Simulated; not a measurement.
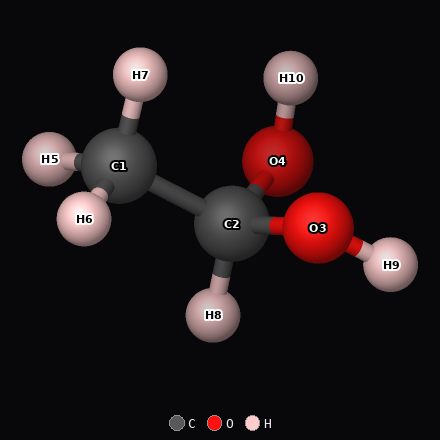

The system is C₂H₆O₂, SMILES CC(O)O; the picture shows the reference structure. The first coordinate is: dihedral C1–C2–O3–H9; the second: dihedral C1–C2–O4–H10. Nothing is relaxed (all other coordinates rigid). Grid: 9 × 9 points. Points are written as (first, second). Energies are in eV, from the lowest grid point. These are results of RKS r2SCAN0-D4/def2-TZVP, not measurements.

Its coordinates:

```xyz
10

C    -0.4762    0.9777   -0.1519
C    -0.1033   -0.4766   -0.0610
O     0.1539   -0.7536    1.2863
O     0.9955   -0.8034   -0.8619
H    -0.6739    1.2471   -1.1849
H    -1.3578    1.1824    0.4484
H     0.3421    1.5886    0.2274
H    -0.9087   -1.1112   -0.4373
H     0.3934   -1.6782    1.3516
H     1.7181   -0.2239   -0.6140
```

Range: dihedral C1–C2–O3–H9 from −180 to 140°; dihedral C1–C2–O4–H10 from −180 to 140°.

> What will the energy surface look like?

The lowest grid point is at (−180°, 60°). Some other grid points that lie below all their computed neighbours, which need not make them true minima: (−60°, −180°) (0.130 eV higher); (−180°, −140°) (0.182 eV higher); (−20°, 60°) (0.193 eV higher). The highest grid point, (60°, −60°), lies 0.458 eV above the lowest.

```
dihedral C1–C2–O4–H10 ↓, dihedral C1–C2–O3–H9 →   −180   −140   −100    −60    −20     20     60    100    140
                                            140  0.258  0.443  0.380  0.204  0.201  0.269  0.275  0.251  0.204
                                            100  0.121  0.342  0.452  0.288  0.212  0.237  0.257  0.240  0.139
                                             60  0.000  0.119  0.269  0.229  0.193  0.206  0.212  0.202  0.088
                                             20  0.069  0.122  0.208  0.221  0.262  0.308  0.294  0.264  0.160
                                            −20  0.180  0.222  0.260  0.267  0.349  0.433  0.421  0.370  0.259
                                            −60  0.190  0.242  0.289  0.280  0.345  0.437  0.458  0.417  0.285
                                           −100  0.186  0.224  0.284  0.280  0.321  0.393  0.431  0.422  0.296
                                           −140  0.182  0.201  0.214  0.204  0.253  0.314  0.332  0.337  0.258
                                           −180  0.214  0.268  0.200  0.130  0.184  0.255  0.254  0.247  0.211
```

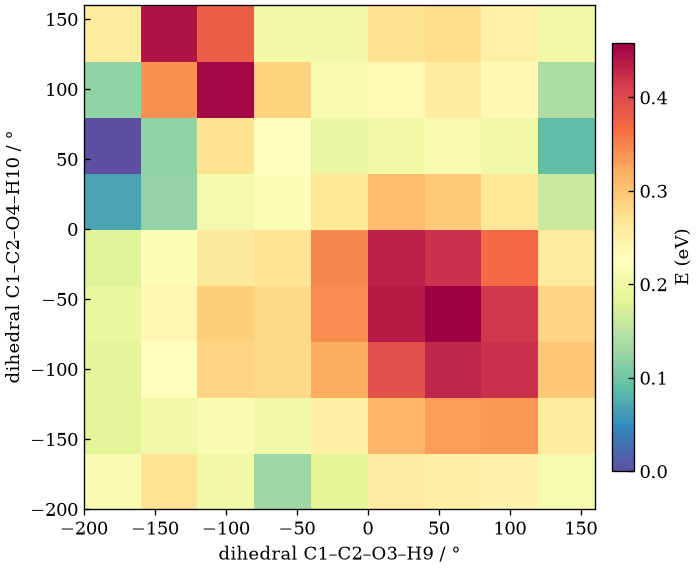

The picture shows one coloured cell a grid point.

Each point was launched as `dft run input.yaml --threads 1 --pin off --max-ram 2560MiB --backend cpu --events-out ev --progress --plain --runs-dir out`. The whole map (81 points run) took 11 min on 1 thread of Arm Neoverse V2, with other jobs on the host.
